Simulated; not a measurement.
```xyz
9
charge 0, multiplicity 2
C    -0.5557    0.6530   -0.5827
C     0.3992   -0.3242    0.0686
N     0.0397   -0.6110    1.4213
H    -1.5722    0.2550   -0.5764
H    -0.2693    0.8539   -1.6175
H    -0.5634    1.5988   -0.0371
H     1.4346    0.0555    0.0256
H     0.4361   -1.2859   -0.5198
H     0.7403   -1.2620    1.7885
```

Geometry: relaxed with PBE0-D4/def2-TZVP with one coordinate held away from its value at the minimum.

What structure does this define?

The molecule is C2H6N. As SMILES it reads `CC[NH]`. It has no ring. It is an open-shell species. Coordination: 2 C tetrahedral; 1 N bent.

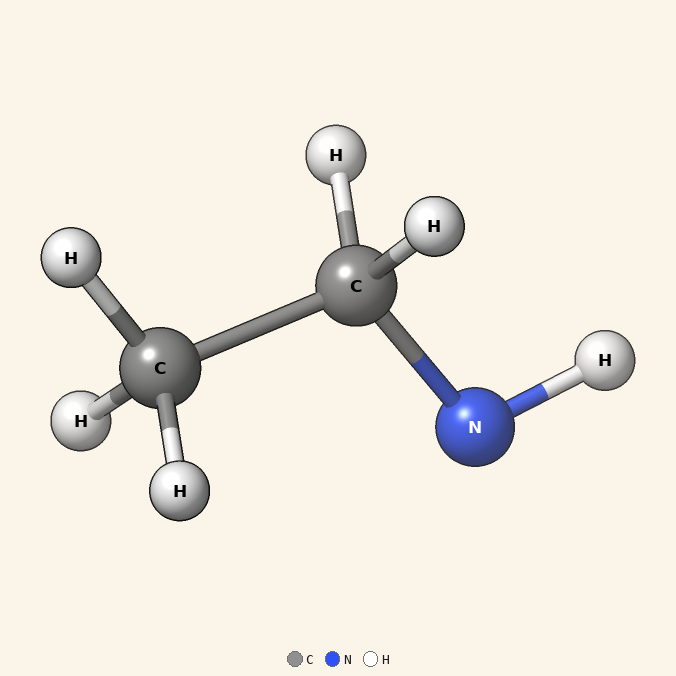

Simulated data, not a measurement (program: the program).

Run time: the run behind this (9 atoms in its input) took 1.2 s of wall time on 4 threads (processor not recorded). The program was a development build.
